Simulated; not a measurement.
# linear Tb chain: period, moment and channels by functional, part 3 of 4

How many channels does the linear Tb chain carry, and how sure is the answer?

DFT PBE, plane waves, PAW; relaxation of a chain's period (the session's first sound run).

So far, conductance of the lead as this run defines it (G₀): step 3 (bands of the perfect wire, level PBE, cutoff 420 eV) 2.88; step 5 (bands of the perfect wire, level r2SCAN, cutoff 500 eV) 2.54. Also absolute moment (μB): step 2 (relaxing the period, level PBE, cutoff 420 eV) 6.60; step 3 6.62; step 4 (relaxing the period, cutoff 500 eV, r2SCAN) 7.00; step 5 7.21.

In doubt: a part-filled 4f shell, where there is one, can sit in one of many states (steps 2, 3, 4, 5, 6, 7, 8, 9), so energies may not be the lowest and differences between runs may mislead; derivatives with an open 4f shell can jump between states (steps 2, 4, 6, 8, 11), which bears on forces and vibrations; warnings of the run leave room for a lower electronic state (step 12), so energies may not be the lowest and differences between runs may mislead.

## Step 6: Relaxation of atoms and period

This step: DFT LDA, plane waves, PAW; relaxation of a chain's period.

The relaxation is repeated under another functional. LDA has no gradient terms and tends to overbind, so it marks the short end of the likely bond lengths.

Contents of input.yaml:

```yaml
crystal:
  lattice:
    - [7.5, 0.0, 0.0]
    - [0.0, 7.5, 0.0]
    - [0.0, 0.0, 3.6084]
  atoms:
    - { symbol: Tb, position: [0.5, 0.5, 0.0], spin: 6.0 }
magnetization:
  spin_polarized: true
kpoints:
  mp_grid: { grid: [1, 1, 23] }
scf:
  occupations: { method: fermi_dirac, width: 0.05 }
hamiltonian:
  xc: lda
relax:
  cell: { fix: [a, b, alpha, beta, gamma] }
  max_steps: 60
```

The run is started by

```
$ dft run input.yaml --threads 4 --pin off --max-ram 8192MiB --backend cpu --events-out ev --progress --plain --runs-dir out
```

Numbers of over 12 decimals in the logs are rounded to 6 here.

Log:

```text
[...]
Crystal: 1 atoms, lattice volume = 202.972 Å³
Basis set: ecut = 420 eV, 3941 PW (Γ)
Bands: 17, of which v1, the nominal top of the filled ones, is band 10 counted from 1 (9 counted from 0)
Symmetry: 16 space group operations
[...]
k-points: 12 of 23
[...]
Starting moments: Σ|m| = 6 μB on 1 of 1 site
[...]
-0.598754       0.000000       0.000000
        0.000000      -0.598754       0.000000
        0.000000       0.000000      -0.007852
  P = ⅓ Tr σ = -0.4018 GPa (-4.018 kbar)
--- Relaxed structure (7 steps of the walk, 7 accepted, 1 SCFs on fresh bases) ---
[...]
cell:  # Å, volume = 173.4358 Å³
    - [7.5, 0.0, 0.0]
    - [0.0, 7.5, 0.0]
    - [0.0, 0.0, 3.083302]
  atoms:
    - { symbol: Tb, position: [0.5, 0.5, 0.0] }
[key lines of the parts left out:]
SCF converged after 15 iterations
Magnetization: 6.7510 μB (12.8755 up, 6.1245 down)
Free energy (F): -9730.880021 eV
Fermi energy:    -0.048654 eV
```

The job ended after 16 s (4 threads of Arm Neoverse V2, shared host; peak memory 0.47 GiB; 58 s of CPU time).

Relaxation path:

| step | energy less that of the first step (eV) | largest force component (eV/Å) | pressure (GPa) | volume (Å³) |
| --- | --- | --- | --- | --- |
| 1 | 0.0000 | 0.0000 | -0.71 | 202.97 |
| 2 | -0.0179 | 0.0000 | -0.71 | 199.98 |
| 3 | -0.0739 | 0.0000 | -0.65 | 190.09 |
| 4 | -0.1127 | 0.0000 | -0.55 | 180.42 |
| 5 | -0.1221 | 0.0000 | -0.32 | 170.52 |
| 6 | -0.1241 | 0.0000 | -0.38 | 172.72 |
| 7 | -0.1242 | 0.0000 | -0.39 | 173.44 |
| 8* | -0.1230 | 0.0000 | -0.40 | 173.44 |

Relaxation steps marked * repeat the geometry before them on a plane-wave basis chosen anew for their cell, so energy and pressure can jump there.

| cell as run | before | after | change |
| --- | --- | --- | --- |
| c (Å) | 3.608 | 3.083 | -14.6 % |

Final coordinates:

```xyz
1
Lattice="7.5000 0.0000 0.0000 0.0000 7.5000 0.0000 0.0000 0.0000 3.0833" Properties=species:S:1:pos:R:3
Tb    3.7500    3.7500    0.0000
```

The cell's length comes to 3.083 Å, -7.3 % against the first run, with an absolute moment of 6.75 μB a cell. That is -15 % against the start, more than a small adjustment.

The cell shrank by 14.6 % in its periodic edges.

## Step 7: Bands of the perfect wire, level LDA, cutoff 420 eV

This step: DFT LDA, plane waves, PAW; channels and complex bands of a perfect chain.

The channels are counted again under LDA, at the period that it gave.

input.yaml, the sections that differ from step 6:

```yaml
crystal:
  lattice:
    - [7.5, 0.0, 0.0]
    - [0.0, 7.5, 0.0]
    - [0.0, 0.0, 3.0833022624]
  atoms:
    - { symbol: Tb, position: [0.5, 0.5, 0.0], spin: 6.07 }
kpoints:
  mp_grid: { grid: [1, 1, 26] }
  band_path: { path: ["Γ", Z], npoints: 60 }
output:
  transmission:
    e_range: [-2, 2]
    de: 0.035
    kmesh: [1, 1]
    reduced_basis: true
    leads: [[0, 0]]
  dos: { projected: true, e_range: [-6, 4] }
# magnetization, scf, hamiltonian: as in step 6
# relax: removed
```

Log:

```text
[...]
Crystal: 1 atoms, lattice volume = 173.436 Å³
Basis set: ecut = 420 eV, 3395 PW (Γ)
Bands: 17, of which v1, the nominal top of the filled ones, is band 10 counted from 1 (9 counted from 0)
Symmetry: 16 space group operations
[...]
k-points: 14 of 26
[...]
--- Transmission ---
  basis      : 497 plane waves across, 4 finite elements along
  points     : 1, standing for a mesh of 1 x 1
[...]
crystal 0  : Tb1, at the sites [0, 0], period 3.0833 Å: whole cells are its period
[...]
filled         : 4.4 meV over the level at which it is neutral
    channels       : 4.000000e0 up, 4.000000e0 down
[...]
[key lines of the parts left out:]
SCF converged after 15 iterations
Magnetization: 6.7126 μB (12.8563 up, 6.1437 down)
Free energy (F): -9730.895232 eV
Fermi energy:    -0.020145 eV
```

The job ended after 53 s (4 threads; peak memory 0.52 GiB; 3.2 min of CPU time).

Table of open channels of the lead by energy, zero at the Fermi level:

| energy (eV) | spin up | spin down |
| --- | --- | --- |
| -2.0000 | 1 | 1 |
| -1.7550 | 1 | 1 |
| -1.5100 | 1 | 1 |
| -1.2650 | 1 | 1 |
| -0.9850 | 1 | 1 |
| -0.7400 | 3 | 1 |
| -0.4950 | 4 | 1 |
| -0.2500 | 4 | 1 |
| -0.0050 | 4 | 4 |
| 0.2400 | 4 | 2 |
| 0.4850 | 5 | 3 |
| 0.7650 | 6 | 4 |
| 1.0100 | 6 | 5 |
| 1.2550 | 3 | 5 |
| 1.5000 | 3 | 6 |
| 1.7450 | 3 | 4 |

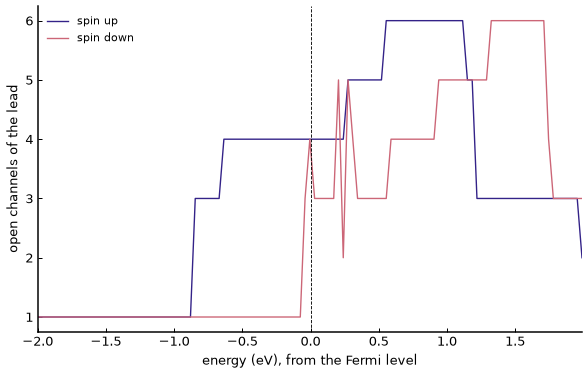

Open channels of the lead against energy.

At the computed energy nearest the Fermi level there are 4 spin-up and 4 spin-down channels, and the thermal average gives 3.51 G₀.

## Step 8: The relaxed wire

This step: DFT PBEsol, plane waves, PAW; relaxation of a chain's period.

The relaxation is repeated under another functional. PBEsol weakens PBE's gradient terms and usually lands between LDA and PBE.

input.yaml, the sections that differ from step 7:

```yaml
crystal:
  lattice:
    - [7.5, 0.0, 0.0]
    - [0.0, 7.5, 0.0]
    - [0.0, 0.0, 3.6084]
  atoms:
    - { symbol: Tb, position: [0.5, 0.5, 0.0], spin: 6.0 }
kpoints:
  mp_grid: { grid: [1, 1, 23] }
hamiltonian:
  xc: pbesol
relax:
  cell: { fix: [a, b, alpha, beta, gamma] }
  max_steps: 60
# magnetization, scf: as in step 7
# output: removed
```

Log:

```text
[...]
Crystal: 1 atoms, lattice volume = 202.972 Å³
Basis set: ecut = 420 eV, 3941 PW (Γ), exchange–correlation on 108×108×50 points (8 copies of the dense FFT grid, shifted against one another)
Bands: 17, of which v1, the nominal top of the filled ones, is band 10 counted from 1 (9 counted from 0)
Symmetry: 16 space group operations
[...]
-0.577999       0.000000       0.000000
        0.000000      -0.577999       0.000000
        0.000000       0.000000      -0.012148
  P = ⅓ Tr σ = -0.3894 GPa (-3.894 kbar)
--- Relaxed structure (6 steps of the walk, 6 accepted, 1 SCFs on fresh bases) ---
[...]
cell:  # Å, volume = 178.4347 Å³
    - [7.5, 0.0, 0.0]
    - [0.0, 7.5, 0.0]
    - [0.0, 0.0, 3.172172]
  atoms:
    - { symbol: Tb, position: [0.5, 0.5, 0.0] }
[key lines of the parts left out:]
SCF converged after 11 iterations
Magnetization: 6.7631 μB (12.8815 up, 6.1185 down)
Free energy (F): -9834.513653 eV
Fermi energy:    0.041661 eV
```

Run time: 13 s. Hardware: 4 threads; peak memory 0.5 GiB; 47 s of CPU time.

The steps of the relaxation:

| step | energy less that of the first step (eV) | largest force component (eV/Å) | pressure (GPa) | volume (Å³) |
| --- | --- | --- | --- | --- |
| 1 | 0.0000 | 0.0000 | -0.66 | 202.97 |
| 2 | -0.0146 | 0.0000 | -0.65 | 200.26 |
| 3 | -0.0617 | 0.0000 | -0.56 | 190.37 |
| 4 | -0.0848 | 0.0000 | -0.43 | 180.47 |
| 5 | -0.0858 | 0.0000 | -0.36 | 177.45 |
| 6 | -0.0859 | 0.0000 | -0.38 | 178.43 |
| 7* | -0.0848 | 0.0000 | -0.39 | 178.43 |

Relaxation steps marked * repeat the geometry before them on a plane-wave basis chosen anew for their cell, so energy and pressure can jump there.

| cell as run | before | after | change |
| --- | --- | --- | --- |
| c (Å) | 3.608 | 3.172 | -12.1 % |

The relaxed structure:

```xyz
1
Lattice="7.5000 0.0000 0.0000 0.0000 7.5000 0.0000 0.0000 0.0000 3.1722" Properties=species:S:1:pos:R:3
Tb    3.7500    3.7500    0.0000
```

The cell's length comes to 3.172 Å, -4.6 % against the first run, with an absolute moment of 6.76 μB a cell. That is -12 % against the start, more than a small adjustment.

The cell shrank by 12.1 % in its periodic edges.

## Step 9: The wire at its relaxed period, level PBEsol, cutoff 420 eV

This step: DFT PBEsol, plane waves, PAW; channels and complex bands of a perfect chain.

The channels are counted again under PBEsol, at the period that it gave.

input.yaml, the sections that differ from step 8:

```yaml
crystal:
  lattice:
    - [7.5, 0.0, 0.0]
    - [0.0, 7.5, 0.0]
    - [0.0, 0.0, 3.1721723022]
  atoms:
    - { symbol: Tb, position: [0.5, 0.5, 0.0], spin: 6.09 }
kpoints:
  mp_grid: { grid: [1, 1, 26] }
  band_path: { path: ["Γ", Z], npoints: 60 }
output:
  transmission:
    e_range: [-2, 2]
    de: 0.035
    kmesh: [1, 1]
    reduced_basis: true
    leads: [[0, 0]]
  dos: { projected: true, e_range: [-6, 4] }
# magnetization, scf, hamiltonian: as in step 8
# relax: removed
```

Log:

```text
[...]
Crystal: 1 atoms, lattice volume = 178.435 Å³
Basis set: ecut = 420 eV, 3523 PW (Γ)
Bands: 17, of which v1, the nominal top of the filled ones, is band 10 counted from 1 (9 counted from 0)
Symmetry: 16 space group operations
[...]
k-points: 14 of 26
[...]
--- Transmission ---
  basis      : 497 plane waves across, 4 finite elements along
  points     : 1, standing for a mesh of 1 x 1
[...]
crystal 0  : Tb1, at the sites [0, 0], period 3.1722 Å: whole cells are its period
[...]
filled         : 19.2 meV over the level at which it is neutral
    channels       : 4.000000e0 up, 2.000000e0 down
[...]
[key lines of the parts left out:]
SCF converged after 23 iterations
Magnetization: 6.8006 μB (12.9003 up, 6.0997 down)
Free energy (F): -9834.532133 eV
Fermi energy:    0.054432 eV
```

Run time: 54 s. Hardware: 4 threads; peak memory 0.55 GiB; 3.2 min of CPU time.

Open channels of the lead against energy, zero at the Fermi level:

| energy (eV) | spin up | spin down |
| --- | --- | --- |
| -2.0000 | 1 | 0 |
| -1.7550 | 1 | 1 |
| -1.5100 | 1 | 1 |
| -1.2650 | 1 | 1 |
| -0.9850 | 1 | 1 |
| -0.7400 | 3 | 1 |
| -0.4950 | 3 | 1 |
| -0.2500 | 4 | 1 |
| -0.0050 | 4 | 2 |
| 0.2400 | 4 | 3 |
| 0.4850 | 5 | 4 |
| 0.7650 | 6 | 4 |
| 1.0100 | 6 | 5 |
| 1.2550 | 3 | 5 |
| 1.5000 | 3 | 6 |
| 1.7450 | 3 | 5 |

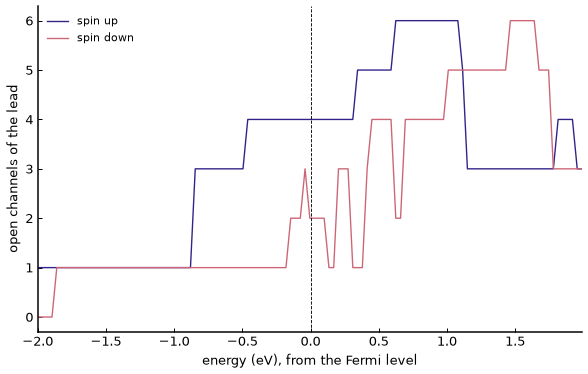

Open channels of the lead, plotted against energy.

At the computed energy nearest the Fermi level there are 4 spin-up and 2 spin-down channels, and the thermal average gives 3.03 G₀.

## Step 10: Side by side

Times are for 4 threads of Arm Neoverse V2, shared host. The runs compared:

| no. | level | conductance of the lead as this run defines it (G₀) | absolute moment (μB) | time | memory (GiB) |
| --- | --- | --- | --- | --- | --- |
| 1 | PBE | 2.876 | 6.620 | 91 s | 0.62 |
| 2 | r2SCAN | 2.537 | 7.213 | 11 min | 2.0 |
| 3 | LDA | 3.514 | 6.713 | 53 s | 0.52 |
| 4 | PBEsol | 3.033 | 6.801 | 54 s | 0.55 |

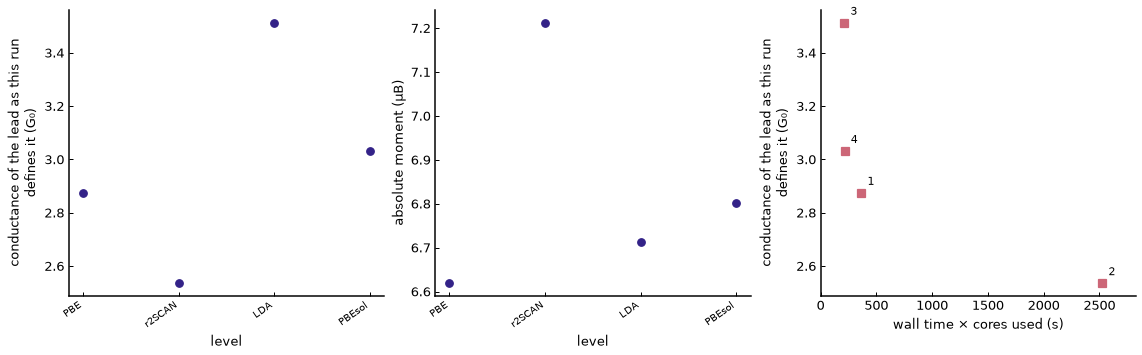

The series as plots; the last panel sets the first result against cost, with the runs numbered as in the table.

## Step 11: The relaxed wire, cutoff 690 eV

This step: DFT PBE, plane waves, PAW (JTH); relaxation of a chain's period.

The same functional on other atomic datasets tests how far the result hangs on the treatment of the cores. Against the first PBE run of this kind, the cutoff is 690 eV against 420.

input.yaml, the sections that differ from step 9:

```yaml
crystal:
  lattice:
    - [7.5, 0.0, 0.0]
    - [0.0, 7.5, 0.0]
    - [0.0, 0.0, 3.6084]
  atoms:
    - { symbol: Tb, position: [0.5, 0.5, 0.0], spin: 6.0 }
kpoints:
  mp_grid: { grid: [1, 1, 23] }
hamiltonian:
  xc: pbe
  pseudopotentials: { kind: paw, source: jth }
relax:
  cell: { fix: [a, b, alpha, beta, gamma] }
  max_steps: 60
# magnetization, scf: as in step 9
# output: removed
```

Log:

```text
[...]
-0.533640       0.000000       0.000000
        0.000000      -0.533640       0.000000
        0.000000       0.000000      -0.016148
  P = ⅓ Tr σ = -0.3611 GPa (-3.611 kbar)
--- Relaxed structure (5 steps of the walk, 5 accepted, 1 SCFs on fresh bases) ---
[...]
cell:  # Å, volume = 182.8936 Å³
    - [7.5, 0.0, 0.0]
    - [0.0, 7.5, 0.0]
    - [0.0, 0.0, 3.251442]
  atoms:
    - { symbol: Tb, position: [0.5, 0.5, 0.0] }
[key lines of the parts left out:]
SCF converged after 9 iterations
Magnetization: 6.7572 μB (12.8786 up, 6.1214 down)
Free energy (F): -9913.178848 eV
Fermi energy:    0.258247 eV
```

Elapsed: 23 s, on 4 threads; peak memory 0.73 GiB; 84 s of CPU time.

The cell's length comes to 3.251 Å, -2.2 % against the first run, with an absolute moment of 6.76 μB a cell.

## Step 12: Relaxing the period

This step: DFT PBE, plane waves, PAW; relaxation of a chain's period.

The same relaxation without spin shows what magnetism does to the bond.

input.yaml, the sections that differ from step 11:

```yaml
crystal:
  lattice:
    - [7.5, 0.0, 0.0]
    - [0.0, 7.5, 0.0]
    - [0.0, 0.0, 3.6084]
  atoms:
    - { symbol: Tb, position: [0.5, 0.5, 0.0] }
hamiltonian:
  xc: pbe
# kpoints, scf, relax: as in step 11
# magnetization: removed
```

Log:

```text
band count auto-derived: 16 (N_el = 19.0; filled up to band 10; 14 by the electrons, moments and atoms)
[...]
Crystal: 1 atoms, lattice volume = 202.972 Å³
Basis set: ecut = 420 eV, 3941 PW (Γ), exchange–correlation on 108×108×50 points (8 copies of the dense FFT grid, shifted against one another)
[...]
--- Stress (GPa, compression-positive) ---
       -0.623032       0.000000       0.000000
        0.000000      -0.623032       0.000000
        0.000000       0.000000       0.001417
  P = ⅓ Tr σ = -0.4149 GPa (-4.149 kbar)
--- Relaxed structure (8 steps of the walk, 8 accepted, 2 SCFs on fresh bases) ---
[...]
cell:  # Å, volume = 240.3199 Å³
    - [7.5, 0.0, 0.0]
    - [0.0, 7.5, 0.0]
    - [0.0, 0.0, 4.272354]
  atoms:
    - { symbol: Tb, position: [0.5, 0.5, 0.0] }
[key lines of the parts left out:]
SCF converged after 14 iterations
Free energy (F): -9936.594380 eV
Fermi energy:    -0.386890 eV
```

Run time: 20 s. Hardware: 4 threads; peak memory 0.46 GiB.

The cell's length comes to 4.272 Å, +28.4 % against the first run, with spin left out. That is +18 % against the start, more than a small adjustment.

## Step 13: Comparing the runs

Times are for 4 threads of Arm Neoverse V2, shared host. Results by setting:

| no. | level | cell length along the wire (Å) | absolute moment (μB) | time | memory (GiB) |
| --- | --- | --- | --- | --- | --- |
| 1 | PBE | 3.326 | 6.605 | 13 s | 0.49 |
| 2 | r2SCAN | 3.174 | 7.004 | 59 s | 0.9 |
| 3 | LDA | 3.083 | 6.751 | 16 s | 0.47 |
| 4 | PBEsol | 3.172 | 6.763 | 13 s | 0.5 |
| 5 | PBE, JTH files | 3.251 | 6.757 | 23 s | 0.73 |
| 6 | PBE, no spin | 4.272 | 0 | 20 s | 0.46 |

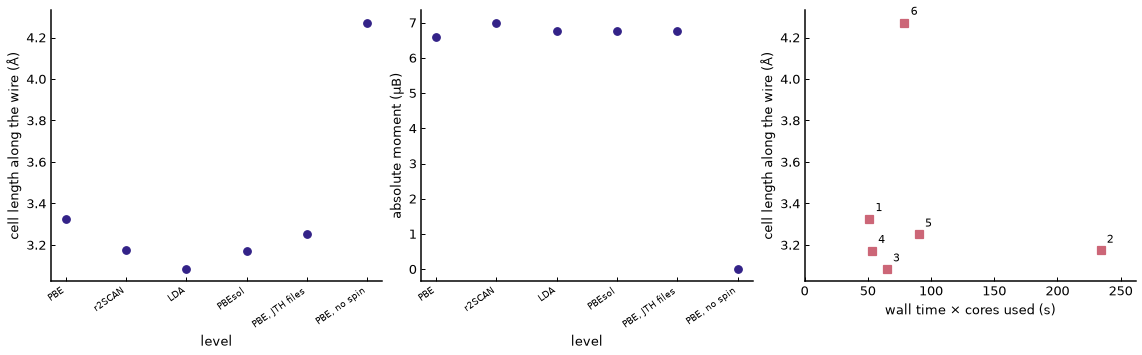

The series as plots; the last panel sets the first result against cost, with the runs numbered as in the table.

[end of part 3 of 4]

[Logs are printed without paths, hosts, clocks, repeated set-up lines and the standing remarks that a program may print on its own settings, such as how far it seeks lower states.]

[Hosts, paths, dates, database ids (printed as entryN), source tags and the programs' standing remarks are cut or masked in the printed files.]
